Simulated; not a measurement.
# W(100) / 5.0 Å vacuum / W(100): how fine must the k-mesh be?, part 2 of 2

A convergence test of the meshes for W(100) / 5.0 Å vacuum / W(100).

unnamed code; plane-wave DFT, PBE, PAW files; density and current solved under bias between two reservoirs (Landauer), atoms on ideal sites.

So far: Set-up; Transmission mesh of span 12 Å; Transmission mesh of span 25 Å.

**4. Transmission mesh of span 50 Å**

This rung takes 6×6 points for the density and 16×16 for the transmission; the ladder names a rung by the width, 50 Å, that the transmission's count times the spacing of lattice rows has to reach.

Contents of input.yaml:

```yaml
crystal:
  lattice:
    - [3.1648, 0.0, 0.0]
    - [0.0, 3.1648, 0.0]
    - [0.0, 0.0, 63.3072]
  atoms:
    - { symbol: W, position: [0.0, 0.0, 0.1105719413] }
    - { symbol: W, position: [0.5, 0.5, 0.1355675184] }
    - { symbol: W, position: [0.0, 0.0, 0.1605630955] }
    - { symbol: W, position: [0.5, 0.5, 0.1855586726] }
    - { symbol: W, position: [0.0, 0.0, 0.2105542498] }
    - { symbol: W, position: [0.5, 0.5, 0.2355498269] }
    - { symbol: W, position: [0.0, 0.0, 0.260545404] }
    - { symbol: W, position: [0.5, 0.5, 0.2855409811] }
    - { symbol: W, position: [0.0, 0.0, 0.3105365582] }
    - { symbol: W, position: [0.5, 0.5, 0.3355321354] }
    - { symbol: W, position: [0.0, 0.0, 0.3605277125] }
    - { symbol: W, position: [0.5, 0.5, 0.3855232896] }
    - { symbol: W, position: [0.0, 0.0, 0.4105188667] }
    - { symbol: W, position: [0.5, 0.5, 0.4355144439] }
    - { symbol: W, position: [0.0, 0.0, 0.460510021] }
    - { symbol: W, position: [0.0, 0.0, 0.539489979] }
    - { symbol: W, position: [0.5, 0.5, 0.5644855561] }
    - { symbol: W, position: [0.0, 0.0, 0.5894811333] }
    - { symbol: W, position: [0.5, 0.5, 0.6144767104] }
    - { symbol: W, position: [0.0, 0.0, 0.6394722875] }
    - { symbol: W, position: [0.5, 0.5, 0.6644678646] }
    - { symbol: W, position: [0.0, 0.0, 0.6894634418] }
    - { symbol: W, position: [0.5, 0.5, 0.7144590189] }
    - { symbol: W, position: [0.0, 0.0, 0.739454596] }
    - { symbol: W, position: [0.5, 0.5, 0.7644501731] }
    - { symbol: W, position: [0.0, 0.0, 0.7894457502] }
    - { symbol: W, position: [0.5, 0.5, 0.8144413274] }
    - { symbol: W, position: [0.0, 0.0, 0.8394369045] }
    - { symbol: W, position: [0.5, 0.5, 0.8644324816] }
    - { symbol: W, position: [0.0, 0.0, 0.8894280587] }
kpoints:
  mp_grid: { grid: [6, 6, 1] }
hamiltonian:
  xc: pbe
scf:
  occupations: { method: fermi_dirac, width: 0.1 }
  max_iter: 80
output:
  current_voltage:
    leads: [[6, 8], [21, 23]]
    bias: [0.5]
    kmesh: [16, 16]
    de: 0.036
    electrode_ends: [14, 15]
  write_potential: true
  write_density: true
  volumetric_format: npy
```

Command:

```
$ dft run input.yaml --threads 8 --pin off --max-ram 15360MiB --backend cpu --events-out ev --progress --plain --runs-dir out
```

Numbers of over 12 decimals in the logs are rounded to 6 here.

What it wrote:

```text
[...]
Crystal: 30 atoms, lattice volume = 634.082 Å³
Basis set: ecut = 420 eV, 12483 PW (Γ)
Bands: 252, of which v1, the nominal top of the filled ones, is band 210 counted from 1 (209 counted from 0)
Symmetry: 16 space group operations
[...]
k-points: 10 of 36
[...]
SCF iter   1: F=—  HF=-311534.802479 eV  |F-HF|=—  |Δ(HF+E_count)|=         —  Δρ=8.38e-3  dr2=2.34e1  ethr=1.77e-3  ⟨swp⟩=7.2  Hψ=10765  notcnv=0
[...]
SCF iter  10: F=-311534.530632 eV  HF=-311534.530632 eV  |F-HF|=1.58e-8  |Δ(HF+E_count)|=   2.85e-9  Δρ=1.23e-6  dr2=3.34e-8  ethr=2.38e-11  ⟨swp⟩=8.9  Hψ=6343  notcnv=0
SCF 1 converged in 10 iterations: F = -311534.530632 eV  dr2 = 3.34e-8
[...]
bias +0 V, iteration  1: dr2 2.44e-2 eV, mean Fermi level 15.9585 eV
bias +0 V, iteration  2: dr2 1.80e-3 eV, mean Fermi level 15.9602 eV
bias +0 V, iteration  3: dr2 3.19e-4 eV, mean Fermi level 15.9603 eV
bias +0 V, iteration  4: dr2 2.05e-5 eV, mean Fermi level 15.9606 eV
bias +0 V, iteration  5: dr2 2.05e-6 eV, mean Fermi level 15.9608 eV
bias +0 V, iteration  6: dr2 3.15e-7 eV, mean Fermi level 15.9609 eV
bias +0 V, iteration  7: dr2 5.95e-8 eV, mean Fermi level 15.9610 eV
bias +0.5 V, iteration  1: dr2 2.51e2 eV, mean Fermi level 15.9563 eV
bias +0.5 V, iteration  2: dr2 2.04e1 eV, mean Fermi level 15.9593 eV
bias +0.5 V, iteration  3: dr2 3.84e0 eV, mean Fermi level 15.9686 eV
bias +0.5 V, iteration  4: dr2 2.93e-1 eV, mean Fermi level 15.9652 eV
bias +0.5 V, iteration  5: dr2 6.89e-2 eV, mean Fermi level 15.9664 eV
bias +0.5 V, iteration  6: dr2 1.40e-2 eV, mean Fermi level 15.9663 eV
bias +0.5 V, iteration  7: dr2 8.93e-4 eV, mean Fermi level 15.9663 eV
bias +0.5 V, iteration  8: dr2 1.87e-5 eV, mean Fermi level 15.9663 eV
bias +0.5 V, iteration  9: dr2 4.79e-6 eV, mean Fermi level 15.9662 eV
bias +0.5 V, iteration 10: dr2 3.10e-7 eV, mean Fermi level 15.9662 eV
bias +0.5 V, iteration 11: dr2 8.17e-8 eV, mean Fermi level 15.9662 eV
transmission: 189 of 1890 steps passed
transmission: 378 of 1890 steps passed
[...]
transmission: 1890 of 1890 steps passed
[...]
SCF converged after 10 iterations
Free energy (F): -311534.530632 eV
[...]
Internal energy: -311533.871740 eV  (E = F + TS)
E sigma→0 (E₀):  -311534.201186 eV
Entropy (-TS):   -0.658893 eV (-21.963 meV/atom)
Fermi energy:    15.960777 eV
[...]
--- Band table (eV; the first three rows and the last of 10) ---
  k-point 0: bands = [... 206 lower, 15.5075, 15.6537, 15.6547, 15.6676, 15.6679, 15.6969, 15.6969, 15.6984, ... 38 higher]
  k-point 1: bands = [... 206 lower, 15.9209, 16.0619, 16.0635, 16.0830, 16.0830, 16.0835, 16.0836, 16.2068, ... 38 higher]
  k-point 2: bands = [... 206 lower, 15.6658, 15.6736, 15.6740, 15.6824, 15.9578, 15.9586, 16.1217, 16.1258, ... 38 higher]
  k-point 9: bands = [... 206 lower, 17.6952, 17.8631, 17.8631, 18.0124, 18.0124, 18.0146, 18.1010, 18.1010, ... 38 higher]
--- Current–voltage curve ---
[...]
electrodes : end at 29.15 and 34.15 Å
  density    : 391 bands, filled at a thermal energy of 1.000e-1 eV; current at 300 K
[...]
At 0 V the conductance is 1.4427e-5 S, 1.4404e14 S/m².
```

Elapsed: 9.1 min, on 8 threads of Arm Neoverse V1, shared host; peak memory 11 GiB.

This step gave:

* free energy: -311534.5306 eV
* energy at zero smearing: -311534.2012 eV
* Fermi energy: 15.96 eV
* conductance at 0 V: 1.44e14 S/m²
* conductance at 0 V per cell: 0.1862 G₀
* current at 0.5 V: 4.87e-6 A
* voltage drop at 0.5 V: 0.4534 V
* cell area: 10.02 Å²
* I/V at the lowest positive bias, per cell: 0.1257 G₀

Cell area 10.016 Å². Current through one cell, I against bias:

```
bias (V)  current through one cell, I (μA)
   0.000                                 0
   0.500                              4.87
```

Curves for up to five of the biases; the window between the two Fermi levels is ±V/2. The transmission per spin, zone mean by energy, zero at the mean Fermi level; read off at these points:

```
energy (eV)    0 V   0.5 V
     -0.540      -  0.0759
     -0.432      -  0.0529
     -0.288  0.128   0.119
     -0.180  0.131  0.0906
     -0.072  0.146   0.117
      0.000  0.192   0.142
      0.072  0.207   0.142
      0.180  0.198   0.130
      0.288  0.196   0.171
      0.432      -   0.207
      0.540      -   0.175
```

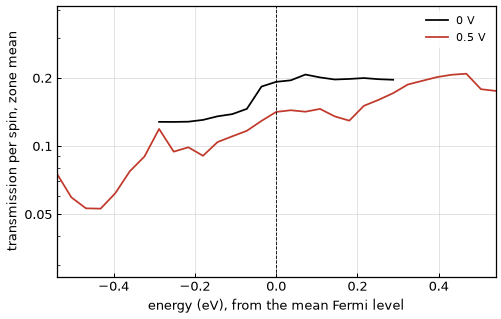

Transmission per spin, zone mean, plotted against energy.

Open channels of the leads at 0 V, zone mean against energy, zero at the Fermi level:

```
energy (eV)  channels left  channels right
     -0.288           1.13            1.13
     -0.252           1.16            1.16
     -0.216           1.16            1.16
     -0.180           1.15            1.15
     -0.144           1.18            1.18
     -0.108           1.18            1.18
     -0.072           1.16            1.16
     -0.036           1.26            1.26
      0.000           1.32            1.32
      0.036           1.41            1.41
      0.072           1.40            1.40
      0.108           1.38            1.38
      0.144           1.43            1.43
      0.180           1.43            1.43
      0.216           1.49            1.49
      0.252           1.59            1.59
      0.288           1.63            1.63
```

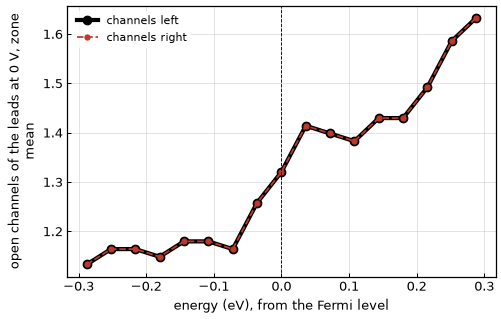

Open channels of the leads at 0 V, zone mean, plotted against energy.

Table of Hartree potential energy less that at 0 V, planar mean, 0.5 V by z:

```
z (Å)  Hartree potential energy less that at 0 V, planar mean, 0.5 V (eV)
  0.0                                                             0.00754
  2.5                                                               0.134
  5.0                                                               0.245
  7.5                                                               0.255
 10.0                                                               0.255
 12.5                                                               0.251
 15.0                                                               0.247
 17.5                                                               0.243
 20.0                                                               0.238
 22.5                                                               0.230
 25.0                                                               0.218
 27.5                                                               0.172
 30.0                                                               0.147
 32.5                                                              -0.157
 35.0                                                              -0.204
 37.5                                                              -0.213
 40.0                                                              -0.215
 42.5                                                              -0.220
 45.0                                                              -0.225
 47.5                                                              -0.232
 50.0                                                              -0.239
 52.5                                                              -0.244
 55.0                                                              -0.245
 57.5                                                              -0.247
 60.0                                                              -0.160
 62.5                                                             -0.0333
```

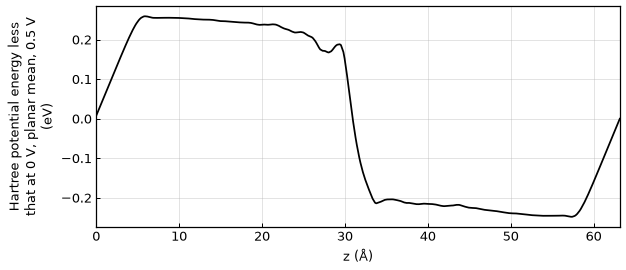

Hartree potential energy less that at 0 V, planar mean, 0.5 V, plotted against z.

The biased cycles converged, and the potential of a lead differs from one period to the next by at most 72 meV, more than the few hundredths of an eV wanted.

**5. Transmission mesh of span 90 Å**

This rung takes 9×9 points for the density and 30×30 for the transmission; the ladder names a rung by the width, 90 Å, that the transmission's count times the spacing of lattice rows has to reach.

Changes to input.yaml since step 4:

```diff
@@ -37,3 +37,3 @@
 kpoints:
-  mp_grid: { grid: [6, 6, 1] }
+  mp_grid: { grid: [9, 9, 1] }
 hamiltonian:
@@ -47,3 +47,3 @@
     bias: [0.5]
-    kmesh: [16, 16]
+    kmesh: [30, 30]
     de: 0.036
```

What it wrote:

```text
[...]
Crystal: 30 atoms, lattice volume = 634.082 Å³
Basis set: ecut = 420 eV, 12483 PW (Γ)
Bands: 252, of which v1, the nominal top of the filled ones, is band 210 counted from 1 (209 counted from 0)
Symmetry: 16 space group operations
[...]
k-points: 15 of 81
[...]
SCF iter   1: F=—  HF=-311534.716135 eV  |F-HF|=—  |Δ(HF+E_count)|=         —  Δρ=8.79e-3  dr2=2.74e1  ethr=1.77e-3  ⟨swp⟩=6.7  Hψ=15736  notcnv=0
[...]
SCF iter   9: F=-311534.449493 eV  HF=-311534.449493 eV  |F-HF|=3.00e-8  |Δ(HF+E_count)|=   6.04e-8  Δρ=2.03e-6  dr2=7.11e-8  ethr=2.38e-11  ⟨swp⟩=9.1  Hψ=10821  notcnv=0
SCF 1 converged in 9 iterations: F = -311534.449493 eV  dr2 = 7.11e-8
[...]
bias +0 V, iteration  1: dr2 3.50e-2 eV, mean Fermi level 15.9427 eV
bias +0 V, iteration  2: dr2 7.96e-4 eV, mean Fermi level 15.9441 eV
bias +0 V, iteration  3: dr2 2.06e-4 eV, mean Fermi level 15.9447 eV
bias +0 V, iteration  4: dr2 4.22e-6 eV, mean Fermi level 15.9448 eV
bias +0 V, iteration  5: dr2 9.59e-7 eV, mean Fermi level 15.9450 eV
bias +0 V, iteration  6: dr2 1.19e-7 eV, mean Fermi level 15.9450 eV
bias +0 V, iteration  7: dr2 1.88e-8 eV, mean Fermi level 15.9451 eV
bias +0.5 V, iteration  1: dr2 2.68e2 eV, mean Fermi level 15.9490 eV
bias +0.5 V, iteration  2: dr2 2.31e1 eV, mean Fermi level 15.9474 eV
bias +0.5 V, iteration  3: dr2 2.71e0 eV, mean Fermi level 15.9490 eV
bias +0.5 V, iteration  4: dr2 7.45e-2 eV, mean Fermi level 15.9479 eV
bias +0.5 V, iteration  5: dr2 1.66e-2 eV, mean Fermi level 15.9489 eV
bias +0.5 V, iteration  6: dr2 7.66e-4 eV, mean Fermi level 15.9489 eV
bias +0.5 V, iteration  7: dr2 3.97e-5 eV, mean Fermi level 15.9489 eV
bias +0.5 V, iteration  8: dr2 1.09e-5 eV, mean Fermi level 15.9489 eV
bias +0.5 V, iteration  9: dr2 8.13e-7 eV, mean Fermi level 15.9489 eV
bias +0.5 V, iteration 10: dr2 1.13e-7 eV, mean Fermi level 15.9489 eV
bias +0.5 V, iteration 11: dr2 8.63e-9 eV, mean Fermi level 15.9489 eV
transmission: 572 of 5712 steps passed
transmission: 1146 of 5712 steps passed
[...]
transmission: 5712 of 5712 steps passed
[...]
SCF converged after 9 iterations
Free energy (F): -311534.449493 eV
[...]
Internal energy: -311533.763822 eV  (E = F + TS)
E sigma→0 (E₀):  -311534.106657 eV
Entropy (-TS):   -0.685671 eV (-22.856 meV/atom)
Fermi energy:    15.945127 eV
[...]
--- Band table (eV; the first three rows and the last of 15) ---
  k-point 0: bands = [... 206 lower, 15.5095, 15.6578, 15.6588, 15.6703, 15.6706, 15.6988, 15.6988, 15.7004, ... 38 higher]
  k-point 1: bands = [... 206 lower, 15.6499, 15.7272, 15.7336, 15.8918, 15.9011, 15.9252, 16.0125, 16.0482, ... 38 higher]
  k-point 2: bands = [... 206 lower, 15.9797, 15.9800, 16.0464, 16.0476, 16.1655, 16.1951, 16.2003, 16.2010, ... 38 higher]
  k-point 14: bands = [... 206 lower, 17.4949, 17.5140, 17.5736, 17.5736, 17.5995, 17.5996, 17.6057, 17.6617, ... 38 higher]
--- Current–voltage curve ---
[...]
electrodes : end at 29.15 and 34.15 Å
  density    : 369 bands, filled at a thermal energy of 1.000e-1 eV; current at 300 K
[...]
At 0 V the conductance is 1.2871e-5 S, 1.2850e14 S/m².
```

Run time: 19 min. Hardware: 8 threads; peak memory 11 GiB.

This step gave:

```
free energy                               : -311534.4495 eV
energy at zero smearing                   : -311534.1067 eV
Fermi energy                              : 15.95 eV
conductance at 0 V                        : 1.29e14 S/m²
conductance at 0 V per cell               : 0.1661 G₀
current at 0.5 V                          : 4.99e-6 A
voltage drop at 0.5 V                     : 0.4424 V
I/V at the lowest positive bias, per cell : 0.1288 G₀
```

Cell area 10.016 Å². Table of current through one cell, I by bias:

```
bias (V)  current through one cell, I (μA)
   0.000                                 0
   0.500                              4.99
```

Curves for up to five of the biases; the window between the two Fermi levels is ±V/2. Transmission per spin, zone mean against energy, zero at the mean Fermi level; read off at these points:

```
energy (eV)    0 V   0.5 V
     -0.540      -  0.0689
     -0.468      -  0.0688
     -0.396      -  0.0813
     -0.360      -  0.0825
     -0.288  0.140  0.0982
     -0.216  0.159  0.0902
     -0.144  0.164  0.0991
     -0.108  0.177   0.108
     -0.036  0.168   0.131
      0.000  0.158   0.134
      0.036  0.163   0.144
      0.108  0.184   0.143
      0.144  0.189   0.162
      0.216  0.191   0.158
      0.288  0.217   0.151
      0.360      -   0.160
      0.396      -   0.173
      0.468      -   0.197
      0.540      -   0.202
```

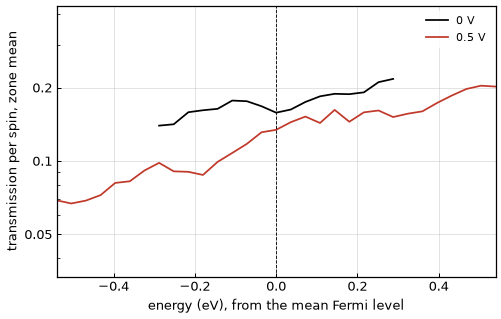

Transmission per spin, zone mean, plotted against energy.

Open channels of the leads at 0 V, zone mean against energy, zero at the Fermi level:

```
energy (eV)  channels left  channels right
     -0.288           1.17            1.17
     -0.252           1.19            1.19
     -0.216           1.18            1.18
     -0.180           1.20            1.20
     -0.144           1.19            1.19
     -0.108           1.17            1.17
     -0.072           1.17            1.17
     -0.036           1.15            1.15
      0.000           1.18            1.18
      0.036           1.22            1.22
      0.072           1.28            1.28
      0.108           1.35            1.35
      0.144           1.34            1.34
      0.180           1.39            1.39
      0.216           1.51            1.51
      0.252           1.56            1.56
      0.288           1.61            1.61
```

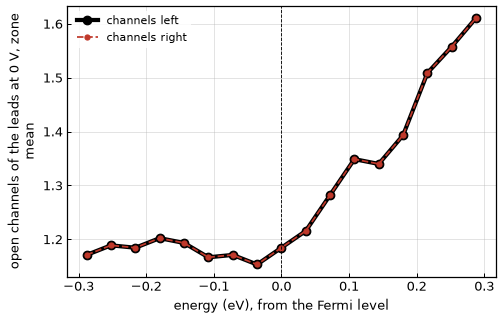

Open channels of the leads at 0 V, zone mean against energy.

The Hartree potential energy less that at 0 V, planar mean, 0.5 V by z:

```
z (Å)  Hartree potential energy less that at 0 V, planar mean, 0.5 V (eV)
    0                                                             0.00293
    5                                                               0.243
   10                                                               0.253
   15                                                               0.247
   20                                                               0.232
   25                                                               0.210
   30                                                               0.160
   35                                                              -0.201
   40                                                              -0.210
   45                                                              -0.227
   50                                                              -0.241
   55                                                              -0.246
   60                                                              -0.165
```

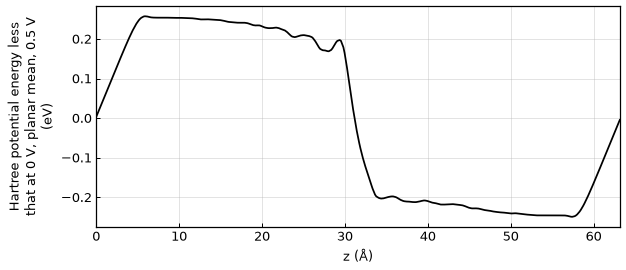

Hartree potential energy less that at 0 V, planar mean, 0.5 V, plotted against z.

The conductance at 0 V is 1.3e14 S/m², 11 % under the 1.4e14 S/m² of the last finished run.

**6. Current against the setting**

This step: plane-wave DFT, PBE, PAW files; density and current solved under bias between two reservoirs (Landauer), atoms on ideal sites; current against the mesh across the current.

Table of current at 0.5 V by span of the transmission's mesh:

```
span of the transmission's mesh (Å)  current at 0.5 V (μA)
                               12.0                  0.644
                               25.0                   4.30
                               50.0                   4.87
                               90.0                   4.99
```

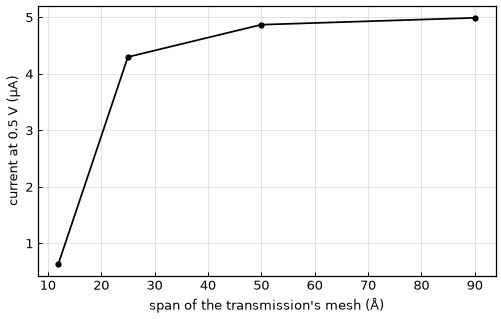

Current at 0.5 V, plotted against span of the transmission's mesh.

Table of conductance at 0 V by span of the transmission's mesh:

```
span of the transmission's mesh (Å)  conductance at 0 V (S/m²)
                               12.0                     1.2e13
                               25.0                     1.2e14
                               50.0                     1.4e14
                               90.0                     1.3e14
```

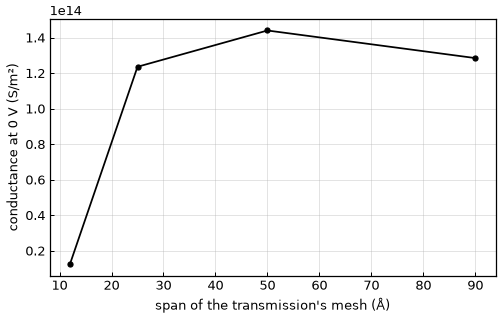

Conductance at 0 V, plotted against span of the transmission's mesh.

**7. Results**

```json
{
 "current at 0.5 V, least span asked of the mesh across the current 50 Å": "4.870 µA",
 "current at 0.5 V, least span asked of the mesh across the current 90 Å": "4.991 µA"
}
```

What this shows: Over the ladder the current at 0.5 V spans 675 %. Against the dearest finished run (19 min), the cheapest (3.9 min) is 87 % off in the current and the next-dearest (9.1 min) 2.4 %. The dearest run is a reference, not a converged limit. Both meshes change along the ladder, but the two middle rungs share the density's mesh: between them the current moves by 13 %, the effect of the transmission's mesh alone. On every other k-point the current of the dearest run differs by up to 0.32 % (at 0.5 V), a sign, though no proof, that the mesh serves. The drop across the junction at 0.5 V runs from 0.442 to 0.471 V, and the leads' misfit from 65 to 72 meV. Spin-orbit coupling is left out, which matters for W.

[Logs are printed without paths, hosts, clocks, repeated set-up lines and the standing remarks that a program may print on its own settings, such as how far it seeks lower states.]

[Hosts, paths, dates, database ids (printed as entryN), source tags and the programs' standing remarks are cut or masked in the printed files.]
